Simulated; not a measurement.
# Li2O (111) on Ti(0001): work function and capacitance, part 3 of 5

Wanted: Δφ, ε and EOT of Li2O (111) on Ti(0001).

Plane-wave DFT, PBEsol, built-in PAW.

So far, work function, upper face (eV): step 2 (the bare metal) 4.63; step 3 (25 atoms, units 1) 2.66.

**4. Single point, 25 atoms, units 1, field 0.1 V/Å**

A sawtooth potential applies the field, turning back in the middle of the vacuum. With the dipole correction the typed value is the field outside the slab. The induced dipole is small, so the SCF threshold is tight.

input.yaml reads:

```yaml
crystal:
  lattice:
    - [5.6583213037, 7.0e-10, 0.0]
    - [-2.8291606525, 4.9002499914, 0.0]
    - [0.0, 0.0, 29.0188775256]
  atoms:
    - { symbol: Ti, position: [0.1666666667, 0.3333333333, 0.3101429403] }
    - { symbol: Ti, position: [0.1666666667, 0.8333333333, 0.3101429403] }
    - { symbol: Ti, position: [0.6666666667, 0.3333333333, 0.3101429403] }
    - { symbol: Ti, position: [0.6666666667, 0.8333333333, 0.3101429403] }
    - { symbol: Ti, position: [0.0, 0.0, 0.3936058332] }
    - { symbol: Ti, position: [0.0, 0.5, 0.3936058332] }
    - { symbol: Ti, position: [0.5, 0.0, 0.3936058332] }
    - { symbol: Ti, position: [0.5, 0.5, 0.3936058332] }
    - { symbol: Ti, position: [0.1666666667, 0.3333333333, 0.4803602882] }
    - { symbol: Ti, position: [0.1579006399, 0.8332696063, 0.474927338] }
    - { symbol: Ti, position: [0.6753689664, 0.3420993601, 0.474927338] }
    - { symbol: Ti, position: [0.6667303937, 0.8246310336, 0.474927338] }
    - { symbol: Ti, position: [-0.016039697, -0.0047768781, 0.5575024259] }
    - { symbol: Ti, position: [0.0112628189, 0.516039697, 0.5575024259] }
    - { symbol: Ti, position: [0.5, 0.0, 0.544946023] }
    - { symbol: Ti, position: [0.5047768781, 0.4887371811, 0.5575024259] }
    - { symbol: Li, position: [0.1666666667, 0.3333333333, 0.6465617704] }
    - { symbol: Li, position: [0.5, 0.0, 0.6423928027] }
    - { symbol: Li, position: [0.8333333333, 0.6666666667, 0.6465895018] }
    - { symbol: O, position: [0.1632743019, 0.6631760833, 0.6679157857] }
    - { symbol: O, position: [0.4999017813, 0.3367256981, 0.6679157857] }
    - { symbol: O, position: [0.8368239167, 9.82187e-05, 0.6679157857] }
    - { symbol: Li, position: [0.1709914055, -6.51103e-05, 0.6882072125] }
    - { symbol: Li, position: [0.5000651103, 0.6710565158, 0.6882072125] }
    - { symbol: Li, position: [0.8289434842, 0.3290085945, 0.6882072125] }
kpoints:
  mp_grid: { grid: [6, 6, 1] }
hamiltonian:
  xc: pbesol
scf:
  occupations: { method: fermi_dirac, width: 0.1 }
  convergence: { dr2_threshold: 1.0e-10 }
efield:
  axis: 3
  dipole_correction: true
  ramp_position: 0.9632
  ramp_width: 0.0609
  amplitude: 0.1
output:
  write_potential: true
  write_density: true
  volumetric_format: npy
```

Command:

```console
$ dft run input.yaml --threads 4 --pin off --max-ram 12288MiB --backend cpu --events-out ev --progress --plain --runs-dir out
```

Numbers of over 12 decimals in the logs are rounded to 6 here.

Output:

```text
[...]
Crystal: 25 atoms, lattice volume = 804.612 Å³
Basis set: ecut = 420 eV, 15793 PW (Γ)
Bands: 139, of which v1, the nominal top of the filled ones, is band 114 counted from 1 (113 counted from 0)
Symmetry: 3 space group operations
[...]
k-points: 8 of 36 (time reversal used)
[...]
SCF iter   1: F=—  HF=-42503.885342 eV  |F-HF|=—  |Δ(HF+E_count)|=         —  Δρ=7.04e-2  dr2=3.10e2  ethr=3.10e-3  p=0.220 e·Å  D=4.95e-2 V/Å  ΔV_dip=-1.44 eV  dr2_dipole=7.05e1  V_vac-E_F(+/−)=9.24/8.02 eV  ⟨swp⟩=10.6  Hψ=5489  notcnv=0
[...]
SCF iter  40: F=-42482.707955 eV  HF=-42482.707955 eV  |F-HF|=1.46e-10  |Δ(HF+E_count)|=   2.27e-9  Δρ=7.58e-8  dr2=6.37e-11  ethr=1.00e-12  p=0.516 e·Å  D=1.16e-1 V/Å  ΔV_dip=-3.37 eV  dr2_dipole=3.07e-13  V_vac-E_F(+/−)=3.31/4.02 eV  ⟨swp⟩=21.6  Hψ=6394  notcnv=0
SCF 1 converged in 40 iterations: F = -42482.707955 eV  dr2 = 6.37e-11
[...]
SCF converged after 40 iterations
Free energy (F): -42482.707955 eV
[...]
Internal energy: -42481.680123 eV  (E = F + TS)
E sigma→0 (E₀):  -42482.194039 eV
Entropy (-TS):   -1.027832 eV (-41.113 meV/atom)
Fermi energy:    2.948566 eV
Dipole field:    D = 0.115973 V/Å  (p = 0.515682 e·Å, saw-weighted, corrected)
Work function:   not extracted (applied field tilts the vacuum); planar V_es + V_field profile in the machine report
[...]
--- Band table (eV; the first three rows and the last of 8) ---
  k-point 0: bands = [... 110 lower, 2.9937, 2.9937, 3.0704, 3.3024, 3.4285, 3.5931, 3.5931, 3.7029, ... 21 higher]
  k-point 1: bands = [... 110 lower, 2.9837, 2.9985, 3.0967, 3.1367, 3.3328, 3.4305, 3.4368, 3.5314, ... 21 higher]
  k-point 2: bands = [... 110 lower, 2.8387, 2.8925, 2.9783, 2.9943, 3.0240, 3.0878, 3.1167, 3.2185, ... 21 higher]
  k-point 7: bands = [... 110 lower, 2.5303, 2.5584, 2.5632, 2.6047, 2.6404, 2.7215, 2.9089, 2.9330, ... 21 higher]
```

The job ended after 3.8 min (4 threads of Arm Neoverse V1, shared host; peak memory 2.6 GiB).

The column dr2 measures how far the density is from self-consistency, as an energy; F and HF (Harris–Foulkes) agree once it is small.

Numbers from this step:

| Quantity | Value |
| --- | --- |
| energy at zero smearing | -42482.1940 eV |
| dipole along the normal | 0.5157 e·Å |

The dipole is 0.516 e·Å.

**5. Atoms held, 25 atoms, units 1, field -0.1 V/Å**

Changes to input.yaml since step 4:

```diff
@@ -43,3 +43,3 @@
   ramp_width: 0.0609
-  amplitude: 0.1
+  amplitude: -0.1
 output:
```

Output:

```text
[...]
Crystal: 25 atoms, lattice volume = 804.612 Å³
Basis set: ecut = 420 eV, 15793 PW (Γ)
Bands: 139, of which v1, the nominal top of the filled ones, is band 114 counted from 1 (113 counted from 0)
Symmetry: 3 space group operations
[...]
k-points: 8 of 36 (time reversal used)
[...]
SCF iter   1: F=—  HF=-42503.936799 eV  |F-HF|=—  |Δ(HF+E_count)|=         —  Δρ=7.04e-2  dr2=3.10e2  ethr=3.10e-3  p=-0.220 e·Å  D=-4.96e-2 V/Å  ΔV_dip=1.44 eV  dr2_dipole=6.90e1  V_vac-E_F(+/−)=8.03/9.27 eV  ⟨swp⟩=10.6  Hψ=5493  notcnv=0
[...]
SCF iter  32: F=-42482.648050 eV  HF=-42482.648050 eV  |F-HF|=1.02e-10  |Δ(HF+E_count)|=   1.48e-9  Δρ=6.11e-8  dr2=4.97e-11  ethr=1.00e-12  p=0.083 e·Å  D=1.86e-2 V/Å  ΔV_dip=-0.54 eV  dr2_dipole=2.12e-13  V_vac-E_F(+/−)=1.95/5.17 eV  ⟨swp⟩=19.8  Hψ=5674  notcnv=0
SCF 1 converged in 32 iterations: F = -42482.648050 eV  dr2 = 4.97e-11
[...]
SCF converged after 32 iterations
Free energy (F): -42482.648050 eV
[...]
Internal energy: -42481.618167 eV  (E = F + TS)
E sigma→0 (E₀):  -42482.133108 eV
Entropy (-TS):   -1.029883 eV (-41.195 meV/atom)
Fermi energy:    3.012973 eV
Dipole field:    D = 0.018604 V/Å  (p = 0.082725 e·Å, saw-weighted, corrected)
Work function:   not extracted (applied field tilts the vacuum); planar V_es + V_field profile in the machine report
[...]
--- Band table (eV; the first three rows and the last of 8) ---
  k-point 0: bands = [... 110 lower, 3.0570, 3.0570, 3.1317, 3.3612, 3.4833, 3.6572, 3.6572, 3.7678, ... 21 higher]
  k-point 1: bands = [... 110 lower, 3.0460, 3.0617, 3.1588, 3.1970, 3.3918, 3.4940, 3.4996, 3.5958, ... 21 higher]
  k-point 2: bands = [... 110 lower, 2.9028, 2.9557, 3.0414, 3.0580, 3.0887, 3.1513, 3.1807, 3.2843, ... 21 higher]
  k-point 7: bands = [... 110 lower, 2.5949, 2.6224, 2.6259, 2.6685, 2.7042, 2.7849, 2.9724, 2.9977, ... 21 higher]
```

Wall time 2.8 min (4 threads); peak memory 2.6 GiB; 10 min of CPU time.

This step gave:

```yaml
energy_at_zero_smearing: -42482.1331 eV
dipole_along_the_normal: 0.08273 e·Å
```

The dipole is 0.0827 e·Å.

**6. Film on the metal, relaxed, 34 atoms, units 2**

System of this step: 2 units of Li2O (111) on Ti(0001). The cell holds 34 atoms: 16 Ti, 12 Li and 6 O. Its edges and angles: a = 5.658 Å, b = 5.658 Å, c = 31.686 Å, α = 90.0°, β = 90.0°, γ = 120.0°. Regions: metal, 16 atoms (16 Ti); film, 18 atoms (12 Li and 6 O). Vacuum lies along c.

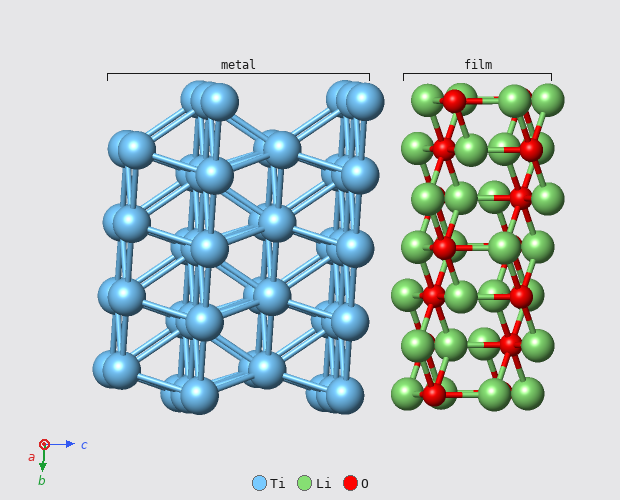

The cell of this step (titanium blue, lithium green, oxygen red). 1×2×1 cells are drawn. Some periodic images of atoms are drawn too.

The next thickness, treated alike, to see whether the work function has settled and what the added layers screen.

input.yaml reads:

```yaml
crystal:
  lattice:
    - [5.6583213099, 0.0, 0.0]
    - [-2.8291606562, 4.9002499864, 0.0]
    - [0.0, 0.0, 31.6862357693]
  atoms:
    - { symbol: Ti, position: [0.16666667, 0.33333333, 0.2840350007] }
    - { symbol: Ti, position: [0.16666667, 0.83333333, 0.2840350007] }
    - { symbol: Ti, position: [0.66666667, 0.33333333, 0.2840350007] }
    - { symbol: Ti, position: [0.66666667, 0.83333333, 0.2840350007] }
    - { symbol: Ti, position: [0.0, 0.0, 0.3604719586] }
    - { symbol: Ti, position: [0.0, 0.5, 0.3604719586] }
    - { symbol: Ti, position: [0.5, 0.0, 0.3604719586] }
    - { symbol: Ti, position: [0.5, 0.5, 0.3604719586] }
    - { symbol: Ti, position: [0.16666667, 0.33333333, 0.4369089164] }
    - { symbol: Ti, position: [0.16666667, 0.83333333, 0.4369089164] }
    - { symbol: Ti, position: [0.66666667, 0.33333333, 0.4369089164] }
    - { symbol: Ti, position: [0.66666667, 0.83333333, 0.4369089164] }
    - { symbol: Ti, position: [0.0, 0.0, 0.5133458743] }
    - { symbol: Ti, position: [0.0, 0.5, 0.5133458743] }
    - { symbol: Ti, position: [0.5, 0.0, 0.5133458743] }
    - { symbol: Ti, position: [0.5, 0.5, 0.5133458743] }
    - { symbol: Li, position: [0.1666666667, 0.3333333333, 0.5896944825] }
    - { symbol: Li, position: [0.4999999967, 3.3e-09, 0.5896944825] }
    - { symbol: Li, position: [0.8333333367, 0.6666666633, 0.5896944825] }
    - { symbol: O, position: [0.1666666667, 0.6666666733, 0.6107395686] }
    - { symbol: O, position: [0.4999999967, 0.3333333433, 0.6107395686] }
    - { symbol: O, position: [0.8333333367, 3.3e-09, 0.6107395686] }
    - { symbol: Li, position: [0.1666666667, 3.3e-09, 0.6317846547] }
    - { symbol: Li, position: [0.4999999967, 0.6666666733, 0.6317846547] }
    - { symbol: Li, position: [0.8333333367, 0.3333333333, 0.6317846547] }
    - { symbol: Li, position: [0.1666666667, 0.6666666733, 0.673874827] }
    - { symbol: Li, position: [0.4999999967, 0.3333333433, 0.673874827] }
    - { symbol: Li, position: [0.8333333367, 3.3e-09, 0.673874827] }
    - { symbol: O, position: [0.1666666667, 3.3e-09, 0.6949199131] }
    - { symbol: O, position: [0.4999999967, 0.6666666733, 0.6949199131] }
    - { symbol: O, position: [0.8333333367, 0.3333333333, 0.6949199131] }
    - { symbol: Li, position: [0.1666666667, 0.3333333333, 0.7159649993] }
    - { symbol: Li, position: [0.4999999967, 3.3e-09, 0.7159649993] }
    - { symbol: Li, position: [0.8333333367, 0.6666666633, 0.7159649993] }
kpoints:
  mp_grid: { grid: [6, 6, 1] }
hamiltonian:
  xc: pbesol
scf:
  occupations: { method: fermi_dirac, width: 0.1 }
  convergence: { dr2_threshold: 1.0e-09 }
efield:
  axis: 3
  dipole_correction: true
  ramp_position: 0.97
  ramp_width: 0.06
relax:
  f_tol: 0.01
  max_steps: 90
  constraints: [{ sites: [0, 1, 2, 3, 4, 5, 6, 7] }]
output:
  dos: { projected: true, e_range: [-8, 6] }
  bader: true
  write_potential: true
  write_density: true
  volumetric_format: npy
  elf: true
```

Output:

```text
[...]
Crystal: 34 atoms, lattice volume = 878.570 Å³
Basis set: ecut = 420 eV, 17217 PW (Γ), exchange–correlation on 80×80×432 points (8 copies of the dense FFT grid, shifted against one another)
Bands: 166, of which v1, the nominal top of the filled ones, is band 132 counted from 1 (131 counted from 0)
Symmetry: 3 space group operations
[...]
k-points: 8 of 36 (time reversal used)
[...]
SCF iter   1: F=—  HF=-45392.049545 eV  |F-HF|=—  |Δ(HF+E_count)|=         —  Δρ=1.43e-2  dr2=2.62e1  ethr=1.77e-3  p=0.265 e·Å  D=5.46e-2 V/Å  ΔV_dip=-1.73 eV  dr2_dipole=7.25e0  V_vac-E_F(+/−)=2.60/4.33 eV  ⟨swp⟩=10.0  Hψ=6761  notcnv=0
[...]
SCF iter  13: F=-45391.625293 eV  HF=-45391.625293 eV  |F-HF|=2.59e-9  |Δ(HF+E_count)|=   1.20e-8  Δρ=2.22e-7  dr2=7.17e-10  ethr=1.00e-12  p=0.427 e·Å  D=8.79e-2 V/Å  ΔV_dip=-2.79 eV  dr2_dipole=5.05e-11  V_vac-E_F(+/−)=1.82/4.60 eV  ⟨swp⟩=8.4  Hψ=8124  notcnv=0
SCF 1 converged in 13 iterations: F = -45391.625293 eV  dr2 = 7.17e-10
[...]
relax step   1: F+E_penalty+E_count = -45391.62529349 eV  Δ(F+E_penalty+E_count) = +0.000e0 eV  max|allowed force component| = 2.002e0 eV/Å  Δτ_max = 0.0000 Å  (13 SCF iters, accepted)
[...]
SCF iter  13: F=-45392.052648 eV  HF=-45392.052648 eV  |F-HF|=3.71e-10  |Δ(HF+E_count)|=   2.76e-9  Δρ=9.77e-8  dr2=1.96e-10  ethr=1.00e-12  p=0.370 e·Å  D=7.62e-2 V/Å  ΔV_dip=-2.41 eV  dr2_dipole=6.88e-12  V_vac-E_F(+/−)=2.19/4.61 eV  ⟨swp⟩=9.9  Hψ=7469  notcnv=0
SCF 2 converged in 13 iterations: F = -45392.052648 eV  dr2 = 1.96e-10
relax step   2: F+E_penalty+E_count = -45392.05264750 eV  Δ(F+E_penalty+E_count) = -4.274e-1 eV  max|allowed force component| = 9.400e-1 eV/Å  Δτ_max = 0.1949 Å  (13 SCF iters, accepted)
[...]
SCF iter  13: F=-45392.212745 eV  HF=-45392.212745 eV  |F-HF|=3.71e-10  |Δ(HF+E_count)|=  6.55e-11  Δρ=1.24e-7  dr2=8.31e-10  ethr=1.00e-12  p=0.322 e·Å  D=6.63e-2 V/Å  ΔV_dip=-2.10 eV  dr2_dipole=1.24e-10  V_vac-E_F(+/−)=2.52/4.61 eV  ⟨swp⟩=10.0  Hψ=7519  notcnv=0
SCF 3 converged in 13 iterations: F = -45392.212745 eV  dr2 = 8.31e-10
relax step   3: F+E_penalty+E_count = -45392.21274546 eV  Δ(F+E_penalty+E_count) = -1.601e-1 eV  max|allowed force component| = 1.224e-1 eV/Å  Δτ_max = 0.1949 Å  (13 SCF iters, accepted)
[...]
relax step   4: F+E_penalty+E_count = -45392.22666352 eV  Δ(F+E_penalty+E_count) = -1.392e-2 eV  max|allowed force component| = 6.863e-2 eV/Å  Δτ_max = 0.0439 Å  (13 SCF iters, accepted)
[...]
relax step   5: F+E_penalty+E_count = -45392.23138176 eV  Δ(F+E_penalty+E_count) = -4.718e-3 eV  max|allowed force component| = 4.159e-2 eV/Å  Δτ_max = 0.0307 Å  (12 SCF iters, accepted)
[...]
relax step   6: F+E_penalty+E_count = -45392.23224534 eV  Δ(F+E_penalty+E_count) = -8.636e-4 eV  max|allowed force component| = 1.380e-2 eV/Å  Δτ_max = 0.0139 Å  (11 SCF iters, accepted)
SCF iter   1: F=—  HF=-45392.232025 eV  |F-HF|=—  |Δ(HF+E_count)|=         —  Δρ=2.51e-4  dr2=3.02e-3  ethr=1.82e-5  p=0.312 e·Å  D=6.43e-2 V/Å  ΔV_dip=-2.04 eV  dr2_dipole=2.57e-4  V_vac-E_F(+/−)=2.58/4.62 eV  ⟨swp⟩=2.0  Hψ=1978  notcnv=0
[...]
SCF iter   9: F=-45392.232327 eV  HF=-45392.232327 eV  |F-HF|=2.43e-9  |Δ(HF+E_count)|=   1.79e-8  Δρ=2.12e-7  dr2=8.91e-10  ethr=1.00e-12  p=0.314 e·Å  D=6.46e-2 V/Å  ΔV_dip=-2.05 eV  dr2_dipole=7.32e-12  V_vac-E_F(+/−)=2.57/4.62 eV  ⟨swp⟩=9.4  Hψ=7413  notcnv=0
SCF 7 converged in 9 iterations: F = -45392.232327 eV  dr2 = 8.91e-10
relax step   7: F+E_penalty+E_count = -45392.23232745 eV  Δ(F+E_penalty+E_count) = -8.211e-5 eV  max|allowed force component| = 6.711e-3 eV/Å  Δτ_max = 0.0035 Å  (9 SCF iters, accepted)
[...]
SCF converged after 9 iterations
Free energy (F): -45392.232327 eV
[...]
Internal energy: -45391.206498 eV  (E = F + TS)
E sigma→0 (E₀):  -45391.719413 eV
Entropy (-TS):   -1.025829 eV (-30.171 meV/atom)
Fermi energy:    3.116848 eV
Dipole field:    D = 0.064632 V/Å  (p = 0.313806 e·Å, saw-weighted, corrected)
Work function:   Φ+ = 2.5681 eV   Φ− = 4.6159 eV
[...]
--- Forces (eV/Å), atoms counted from 1 ---
  atom   1  Ti     0.00000000     0.00000000     0.59274908
  atom   2  Ti     0.01685226     0.00411806     0.52076439
  atom   3  Ti    -0.00485979    -0.01665352     0.52076439
  atom   4  Ti    -0.01199248     0.01253546     0.52076439
  atom   5  Ti    -0.04035616     0.10239567    -0.44328631
  atom   6  Ti     0.10885533    -0.01624837    -0.44328631
  atom   7  Ti    -0.00000000    -0.00000000    -0.82193380
  atom   8  Ti    -0.06849917    -0.08614729    -0.44328631
  atom   9  Ti    -0.00000000     0.00000000     0.00671128
  atom  10  Ti     0.00403925     0.00220860    -0.00307668
  atom  11  Ti    -0.00010693    -0.00460239    -0.00307668
  atom  12  Ti    -0.00393233     0.00239380    -0.00307668
  atom  13  Ti    -0.00011418     0.00596739    -0.00042571
  atom  14  Ti     0.00522500    -0.00288482    -0.00042571
  atom  15  Ti    -0.00000000    -0.00000000     0.00130725
  atom  16  Ti    -0.00511083    -0.00308258    -0.00042571
  atom  17  Li    -0.00000000     0.00000000    -0.00004394
  atom  18  Li    -0.00000000     0.00000000    -0.00156568
  atom  19  Li    -0.00000000    -0.00000000     0.00030111
  atom  20  O     -0.00004227     0.00071451     0.00172260
  atom  21  O      0.00063992    -0.00032065     0.00172260
  atom  22  O     -0.00059765    -0.00039386     0.00172260
  atom  23  Li     0.00212320    -0.00004284    -0.00041090
  atom  24  Li    -0.00102450     0.00186016    -0.00041090
  atom  25  Li    -0.00109870    -0.00181732    -0.00041090
  atom  26  Li    -0.00012852    -0.00018954    -0.00056689
  atom  27  Li    -0.00009989     0.00020607    -0.00056689
  atom  28  Li     0.00022841    -0.00001653    -0.00056689
  atom  29  O     -0.00063911     0.00006858    -0.00022322
  atom  30  O      0.00026016    -0.00058778    -0.00022322
  atom  31  O      0.00037895     0.00051920    -0.00022322
  atom  32  Li     0.00000000     0.00000000    -0.00013325
  atom  33  Li     0.00000000     0.00000000    -0.00064788
  atom  34  Li     0.00000000    -0.00000000    -0.00026360
  max |Σ_I F_I| component: 2.76e-5 eV/Å
--- Band table (eV; the first three rows and the last of 8) ---
  k-point 0: bands = [... 128 lower, 3.1525, 3.1847, 3.2467, 3.5119, 3.6279, 3.7632, 3.7632, 3.8827, ... 30 higher]
  k-point 1: bands = [... 128 lower, 3.1472, 3.1577, 3.2696, 3.3386, 3.5136, 3.5948, 3.6040, 3.7038, ... 30 higher]
  k-point 2: bands = [... 128 lower, 3.0114, 3.0568, 3.1440, 3.1617, 3.1900, 3.2526, 3.2807, 3.3908, ... 30 higher]
  k-point 7: bands = [... 128 lower, 2.7006, 2.7144, 2.7244, 2.7713, 2.8079, 2.8735, 3.0775, 3.0997, ... 30 higher]
--- Relaxed structure (7 steps of the walk, 7 accepted, 0 SCFs on fresh bases) ---
  F+E_penalty+E_count = -45392.23232745 eV   max|allowed force component| = 6.711e-3 eV/Å
  atoms:
    - { symbol: Ti, position: [0.166667, 0.333333, 0.284035] }
    - { symbol: Ti, position: [0.166667, 0.833333, 0.284035] }
    - { symbol: Ti, position: [0.666667, 0.333333, 0.284035] }
    - { symbol: Ti, position: [0.666667, 0.833333, 0.284035] }
[...]
- { symbol: Ti, position: [0.0, 0.500000, 0.360472] }
    - { symbol: Ti, position: [0.5, -2.1415154949914773e-17, 0.360472] }
    - { symbol: Ti, position: [0.5, 0.500000, 0.360472] }
    - { symbol: Ti, position: [0.166667, 0.333333, 0.439744] }
    - { symbol: Ti, position: [0.158526, 0.833438, 0.435046] }
    - { symbol: Ti, position: [0.674912, 0.341474, 0.435046] }
    - { symbol: Ti, position: [0.666562, 0.825088, 0.435046] }
    - { symbol: Ti, position: [-0.014776, -0.00491166, 0.510155] }
    - { symbol: Ti, position: [0.00986416, 0.514776, 0.510155] }
    - { symbol: Ti, position: [0.5, -2.1415154949914773e-17, 0.499624] }
    - { symbol: Ti, position: [0.504912, 0.490136, 0.510155] }
    - { symbol: Li, position: [0.166667, 0.333333, 0.593186] }
    - { symbol: Li, position: [0.5, 0, 0.590172] }
    - { symbol: Li, position: [0.833333, 0.666667, 0.593091] }
    - { symbol: O, position: [0.163519, 0.663469, 0.612773] }
    - { symbol: O, position: [0.499950, 0.336481, 0.612773] }
    - { symbol: O, position: [0.836531, 4.9536101948047174e-5, 0.612773] }
    - { symbol: Li, position: [0.169577, -0.000184258, 0.632862] }
    - { symbol: Li, position: [0.500184, 0.669762, 0.632862] }
    - { symbol: Li, position: [0.830238, 0.330423, 0.632862] }
    - { symbol: Li, position: [0.164882, 0.664816, 0.675180] }
    - { symbol: Li, position: [0.499934, 0.335118, 0.675180] }
    - { symbol: Li, position: [0.835184, 6.616144204506695e-5, 0.675180] }
    - { symbol: O, position: [0.167047, -1.2984145452355599e-5, 0.696048] }
    - { symbol: O, position: [0.500013, 0.667060, 0.696048] }
    - { symbol: O, position: [0.832940, 0.332953, 0.696048] }
    - { symbol: Li, position: [0.166667, 0.333333, 0.715434] }
    - { symbol: Li, position: [0.5, 0, 0.715133] }
    - { symbol: Li, position: [0.833333, 0.666667, 0.715422] }
--- Bader charges: 34 sites ---
  site symbol  charge [e]  shift [e]
     0     Ti     -0.0287     0.0000
     1     Ti     -0.0364     0.0000
     2     Ti     -0.0364     0.0000
     3     Ti     -0.0364     0.0000
     4     Ti      0.0370     0.0000
     5     Ti      0.0370     0.0000
     6     Ti     -0.0002     0.0000
     7     Ti      0.0370     0.0000
     8     Ti      0.1416     0.0000
     9     Ti      0.0429     0.0000
    10     Ti      0.0428     0.0000
    11     Ti      0.0428     0.0000
    12     Ti     -0.0027     0.0000
    13     Ti     -0.0028     0.0000
    14     Ti     -0.3478     0.0000
    15     Ti     -0.0027     0.0000
    16     Li      0.8512     0.0008
    17     Li      0.8614     0.0007
    18     Li      0.8505     0.0008
    19      O     -1.6697     0.0018
    20      O     -1.6696     0.0018
    21      O     -1.6697     0.0018
    22     Li      0.8504     0.0010
    23     Li      0.8504     0.0010
    24     Li      0.8503     0.0010
    25     Li      0.8489     0.0010
    26     Li      0.8489     0.0010
    27     Li      0.8489     0.0010
    28      O     -1.7157     0.0018
    29      O     -1.7157     0.0018
    30      O     -1.7158     0.0018
    31     Li      0.8695     0.0008
    32     Li      0.8692     0.0008
    33     Li      0.8695     0.0008
  estimated error of the sums over rays = 8.9e-4 e
```

It took 8.1 min on 4 threads; peak memory 3.5 GiB; 30 min of CPU time.

(Part 3 of 5 ends here.)

[Logs are printed without paths, hosts, clocks, repeated set-up lines and the standing remarks that a program may print on its own settings, such as how far it seeks lower states.]

[Hosts, paths, dates, database ids (printed as entryN), source tags and the programs' standing remarks are cut or masked in the printed files.]

[Maps of the electrostatic potential energy from the program leave out the sawtooth potential of an applied field or a dipole correction, so their vacuum need not be flat; planar profiles and work functions include it.]
